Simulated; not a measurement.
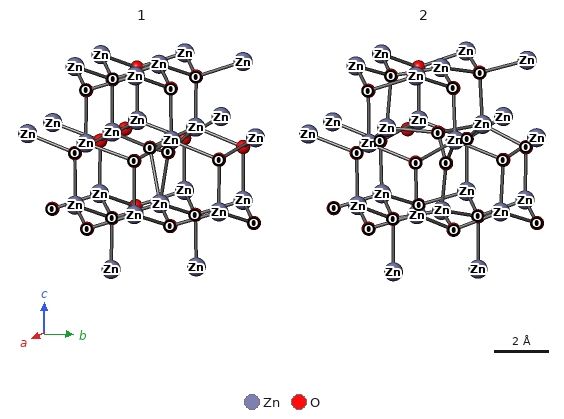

Two geometries of a defect cell of composition Zn₄₈O₄₉, drawn at one scale. One is the start of a relaxation, the other its converged end. A ball-and-stick model of the atoms within 5.0 Å of the atom that moves most (axes of the cell of the calculation (origin shifted)), seen slightly off an axis.

Theory: DFT, PBEsol, PAW, plane waves. (plane-wave cutoff 420 eV; k-point mesh 1 × 1 × 1; mesh shifted by (0.25, 0.25, 0.25); no spin polarisation; atoms relaxed in a fixed cell; force threshold 0.03 eV/Å; at most 80 steps)

**Which one is relaxed?**

Structure 2 is the relaxed one. The atom that moves furthest is an O atom (0.67 Å roughly along [1 1 3]). By element the largest moves are O 0.67 Å, Zn 0.33 Å. The cell doesn't change. Some distances before and after: O–Zn 2.157 → 2.905 Å, O–Zn 1.320 → 1.928 Å, O–Zn 2.272 → 2.692 Å, O–Zn 1.543 → 1.933 Å. Among the angles between lasting bonds that change: Zn–O–O 70.4° → 117.3°, Zn–O–O 145.6° → 101.6°, O–Zn–O 112.8° → 89.6°. The energy falls by 9.190 eV per cell of the calculation in 10 geometry steps. The largest force component goes from 30 to 0.013 eV/Å. Cost: 10 s on 1 × NVIDIA GB200 with 8 threads of Arm Neoverse-V2, peak memory 2 GiB.
